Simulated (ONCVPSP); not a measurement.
# Bi: pseudopotential generation

Bismuth (Bi, Z = 83), core [Xe] 4f14 5d10, reference valence 6s1 6p4, valence charge 5. Level asked for: ONCV potential, LDA (Perdew-Wang 92), scalar-relativistic, made with ONCVPSP 4.0.1.

**What the run reported**

| quantity | value |
| --- | --- |
| outcome | ended with an error |
| hardware | 1 CPU thread, shared host |
| wall time | 1.5 s |

**What went wrong**

The generator stopped with the message “ERROR pspot: first pseudo wave function has node, program will stop”. In words: the optimised pseudo-wave of the first projector has a node, so the radial equation cannot be inverted for a potential. It was at work on the d channel when it stopped.

**The input**
```
# ATOM AND REFERENCE CONFIGURATION
# atsym  z   nc   nv     iexc    psfile
  Bi 83.00   13    2  -001012      upf
#
#   n    l    f
    1    0    2.00
    2    0    2.00
    2    1    6.00
    3    0    2.00
    3    1    6.00
    3    2   10.00
    4    0    2.00
    4    1    6.00
    4    2   10.00
    4    3   14.00
    5    0    2.00
    5    1    6.00
    5    2   10.00
    6    0    1.00
    6    1    4.00
#
# PSEUDOPOTENTIAL AND OPTIMIZATION
# lmax
    2
#
#   l,   rc,      ep,       ncon, nbas, qcut
    0    2.00    0.00    4    7    2.50
    1    1.80    0.00    3    7    3.90
    2    2.10    0.47    5    9    4.70
#
# LOCAL POTENTIAL
# lloc, lpopt,  rc(5),   dvloc0
    4    4    1.50    2.00
#
# VANDERBILT-KLEINMAN-BYLANDER PROJECTORs
# l, nproj, debl
    0    2    0.40
    1    3    2.60
    2    2    1.80
#
# MODEL CORE CHARGE
# icmod, fcfact, rcfact
    0    0.00    0.00
#
# LOG DERIVATIVE ANALYSIS
# epsh1, epsh2, depsh
   -2.00    5.00    0.02
#
# OUTPUT GRID
# rlmax, drl
    6.00    0.01
#
# TEST CONFIGURATIONS
# ncnf
    4
# nvcnf
#   n    l    f
    2
    6    0    2.00
    6    1    3.00
#
    2
    6    0    2.00
    6    1    2.00
#
    2
    6    0    2.00
    6    1    1.00
#
    2
    6    0    1.00
    6    1    3.00
#
```

Launched with:
```bash
oncvpsp.x < Bi.dat > Bi.out
```

**The program's output (extracts)**
```
ONCVPSP  (Optimized Norm-Conservinng Vanderbilt PSeudopotential)
scalar-relativistic version 4.0.1

#   n    l    f        energy (Ha)
    1    0    2.00    -3.3302178E+03
    2    0    2.00    -5.9844584E+02
    2    1    6.00    -5.1202009E+02
    3    0    2.00    -1.4449364E+02
    3    1    6.00    -1.1981185E+02
    3    2   10.00    -9.5012924E+01
    4    0    2.00    -3.3186477E+01
    4    1    6.00    -2.5099394E+01
    4    2   10.00    -1.5863186E+01
    4    3   14.00    -5.6854585E+00
    5    0    2.00    -5.8714175E+00
    5    1    6.00    -3.5898505E+00
    5    2   10.00    -1.0583768E+00
    6    0    1.00    -5.8046346E-01
    6    1    4.00    -1.9932261E-01

Reference configufation results
  iterations    22
  all-electron total energy (Ha)   -2.15189365D+04

Begin loop to  construct optimized pseudo wave functions
and semi-local pseudopoentials for all angular momenta

WARNING wellstate: negative energy specified for n= 7 l=  0
WARNING scattering state with energy  0.25000000
WARNING will be used for the first projector

   Wellstate for l =  0  n =  7
     eigenvalue =   0.2500
     asymptotic potential =   0.7500
     half-point radius =  5.2390

Calculating optimized projector #   1

 for l=   0

    Fraction of norm inside rc  0.471899
    Optimizing pswf for qcut=   2.50 a_B^-1,  ecut=   3.13 Ha
    Residual kinetic energy error=  4.54D-02 Ha

    Energy error per electron        Cutoff
         Ha          eV             Ha
         0.01000     0.27211        9.87
         0.00100     0.02721       25.92
         0.00010     0.00272       31.09
         0.00001     0.00027       41.98

Calculating optimized projector #   2

 for l=   0

    Fraction of norm inside rc  0.127248
    Optimizing pswf for qcut=   2.50 a_B^-1,  ecut=   3.13 Ha
    Residual kinetic energy error=  3.13D-02 Ha

    Energy error per electron        Cutoff
         Ha          eV             Ha
         0.01000     0.27211        4.48
         0.00100     0.02721       19.15
         0.00010     0.00272       37.84
         0.00001     0.00027       46.19

   Wellstate for l =  1  n =  8
     eigenvalue =   2.4007
     asymptotic potential =   2.9007
     half-point radius =  3.9795

   Wellstate for l =  1  n =  9
     eigenvalue =   5.0007
     asymptotic potential =   5.5007
     half-point radius =  3.6710

Calculating optimized projector #   1

 for l=   1

    Fraction of norm inside rc  0.117240
    Optimizing pswf for qcut=   3.90 a_B^-1,  ecut=   7.60 Ha
    Residual kinetic energy error=  9.22D-04 Ha

    Energy error per electron        Cutoff
         Ha          eV             Ha
         0.01000     0.27211        1.98
         0.00100     0.02721        7.18
         0.00010     0.00272       54.29

Calculating optimized projector #   2

 for l=   1

    Fraction of norm inside rc  0.108591
    Optimizing pswf for qcut=   3.90 a_B^-1,  ecut=   7.60 Ha
    Residual kinetic energy error=  4.48D-02 Ha

    Energy error per electron        Cutoff
         Ha          eV             Ha
         0.01000     0.27211       39.80
         0.00100     0.02721       78.33

Calculating optimized projector #   3

 for l=   1

    Fraction of norm inside rc  0.076166
    Optimizing pswf for qcut=   3.90 a_B^-1,  ecut=   7.60 Ha
    Residual kinetic energy error=  1.09D-01 Ha

    Energy error per electron        Cutoff
         Ha          eV             Ha
         0.01000     0.27211       73.63
         0.00100     0.02721      115.73

   Wellstate for l =  2  n =  6
     eigenvalue =   0.4700
     asymptotic potential =   0.9700
     half-point radius =  3.6709

   Wellstate for l =  2  n =  7
     eigenvalue =   2.2700
     asymptotic potential =   2.7700
     half-point radius =  3.4097

Calculating optimized projector #   1

 for l=   2

    Fraction of norm inside rc  0.140239
    Optimizing pswf for qcut=   4.71 a_B^-1,  ecut=  11.08 Ha
    Residual kinetic energy error=  2.54D-02 Ha
 ERROR pspot:  first pseudo wave function has node,          program will stop
 ERROR pspot: try changing psp parameters for this l
```

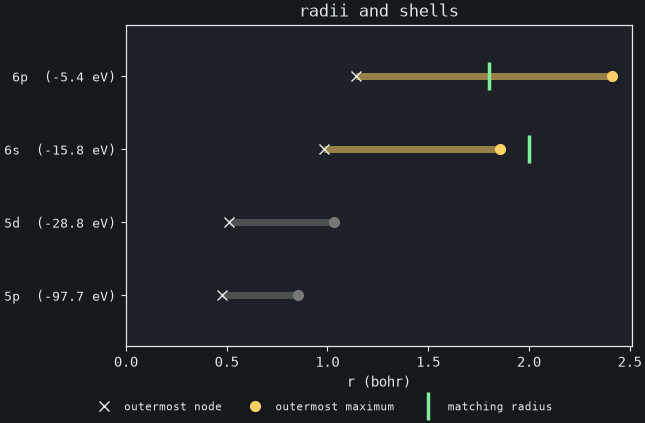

*Outer shells of the all-electron reference atom: each bar runs from the outermost node (or the nucleus) to the outermost maximum of u(r); the tick is the radius chosen for the pseudo-wave. Shells without a tick have no pseudo-wave of their own. Levels, nodes and maxima are from ld1.x, scalar-relativistic.*

- Radii against the shells: 6s: 2.00 bohr, outside the maximum; 6p: 1.80 bohr, between node and maximum.
